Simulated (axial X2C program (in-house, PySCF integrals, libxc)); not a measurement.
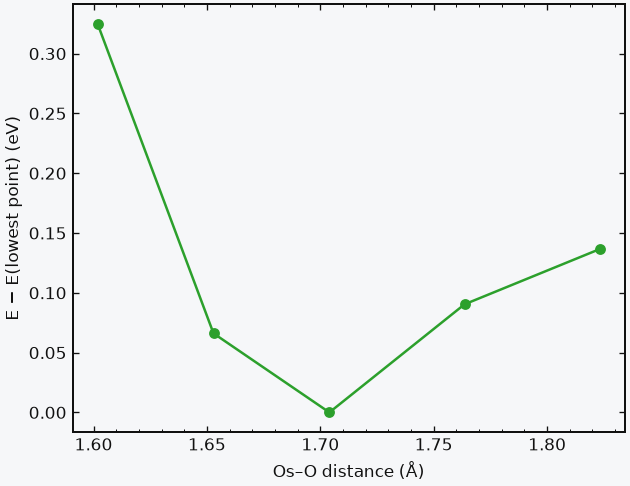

Energy at 5 bond lengths, for one set of occupations held fixed; the line joins the points. The lowest point is at 1.70 Å; the points are too few or too rough near it for spectroscopic constants. The lowest point lies 1.08 eV below Os + O.

Run report: OsO, relativistic diatomic calculation

System: OsO, single determinant with M_S = 2 and |Λ| = 0.
Method: HF, spin-free X2C-1e, Os dyall-cv3z, O dyall-av3z (cores contracted) (axial X2C program (in-house, PySCF integrals, libxc)).

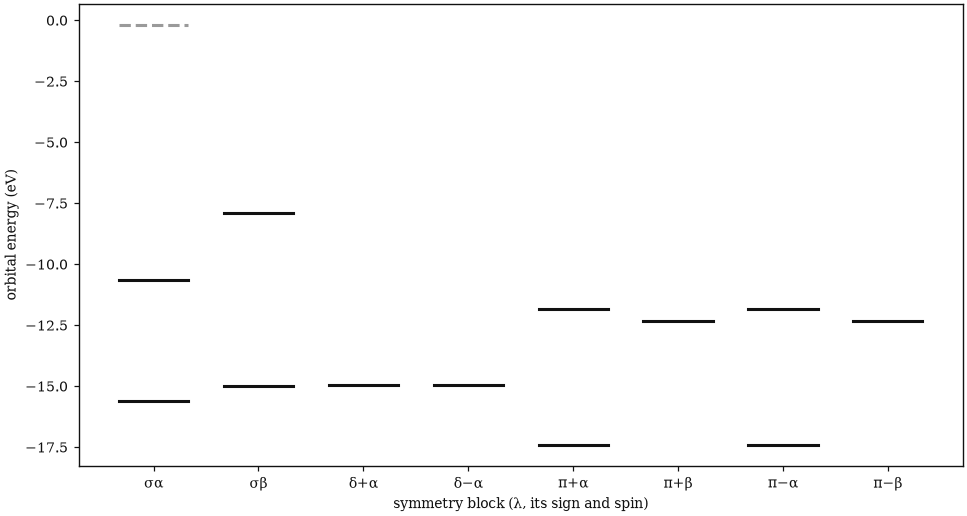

Orbital energies near the frontier at 1.70 Å, filled (solid) and empty (dashed); a label such as π−α means λ = −1 and α spin. The highest filled orbital (σβ; 56 % Os s, 20 % Os d) lies at −7.91 eV, the lowest empty one (σα; 47 % Os p, 21 % Os s) at −0.18 eV.

Input and output of the run follow.

Input file:
```
{"zs": [76, 8], "q": 0, "bas": ["dyall-cv3z", "dyall-av3z"], "levels": ["PBE0", "HF", "r2SCAN"], "cc": true, "r0": 1.73, "thr": -2.0, "nmax": 90, "npts": 10, "nst": 2, "ntry": 6}
```

The line is the task of a batch: nuclear charges, charge, bases, the levels to run, a first guess of the distance and further settings. This report covers HF without spin-orbit coupling. The log is that of the reference distance 1.704 Å.

The run was one of a batch that the task file lists, launched with:
```bash
python <driver script> task.json out
```

Output:
```
spin-free X2C-1e  HF
basis functions 232  fitting functions 1164  grid points 5077
iter        total energy     max residual
   1     -17325.087977510     1.07e+00
   2     -17325.136019390     1.83e-02
   3     -17325.138497984     1.40e-01
   4     -17325.140955417     2.54e-02
   5     -17325.141173098     1.16e-02
   6     -17325.141350321     1.22e-02
   7     -17325.141450096     1.60e-03
   8     -17325.141517254     3.15e-03
   9     -17325.141549985     2.95e-03
  10     -17325.141558558     9.36e-04
  11     -17325.141560602     2.56e-04
  12     -17325.141561197     3.34e-04
  13     -17325.141561416     1.17e-04
  14     -17325.141561487     2.89e-05
  15     -17325.141561508     4.56e-05
  16     -17325.141561514     1.62e-05
  17     -17325.141561516     7.15e-06
  18     -17325.141561519     1.66e-05
  19     -17325.141561521     1.57e-05
  20     -17325.141561522     6.39e-06
  21     -17325.141561523     2.15e-06
converged
one-electron -24142.04481915  Coulomb 6975.77838502  exact exchange -347.68953130  xc functional 0.00000000  nuclear repulsion 188.81440390
correlated 14  virtual 296  natural virtual 90  E(MP2) -0.492250483  MP2 remainder -0.040775369
iter   CCSD correlation   residual
   1     -0.404168916   2.66e-01
   2     -0.427821238   1.73e-01
   3     -0.433692480   4.00e-02
   4     -0.434822436   1.76e-02
   5     -0.435020232   6.00e-03
   6     -0.435043277   2.50e-03
   7     -0.435016953   1.14e-03
   8     -0.435028966   4.64e-04
   9     -0.435036318   1.93e-04
  10     -0.435031142   9.00e-05
  11     -0.435033901   5.00e-05
  12     -0.435033281   2.57e-05
  13     -0.435033441   1.32e-05
  14     -0.435033120   6.62e-06
  15     -0.435033086   3.06e-06
  16     -0.435033082   1.35e-06
(T) -0.0247487375788953  T1 0.0473  D1 0.0844  max T2 0.058
```

The points of the curve:

| R (Å) | E (hartree) | dipole (D; origin at the first atom, positive when the second is positive) | highest filled (eV) | lowest empty (eV) |
| --- | --- | --- | --- | --- |
| 1.602 | −17325.129625 | −3.25 | −7.73 | 0.25 |
| 1.653 | −17325.139133 | −3.69 | −7.82 | 0.04 |
| 1.704 | −17325.141562 | −4.11 | −7.91 | −0.18 |
| 1.764 | −17325.138240 | −3.99 | −8.16 | −0.14 |
| 1.823 | −17325.136541 | −3.41 | −8.28 | 0.31 |

Summary:

| quantity | value |
| --- | --- |
| outcome | converged |
| largest ⟨S²⟩ along the curve | 6.51 |
| hardware | 1 thread of AMD EPYC (Zen 3), 24 GiB of memory available, shared host |
| wall time | 7.6 s |
| peak memory | 0.95 GiB |

Remarks:

Hartree–Fock lacks correlation, so it usually binds too weakly. Limits: curve is not smooth near the minimum; 5 of the 10 points asked for were kept.
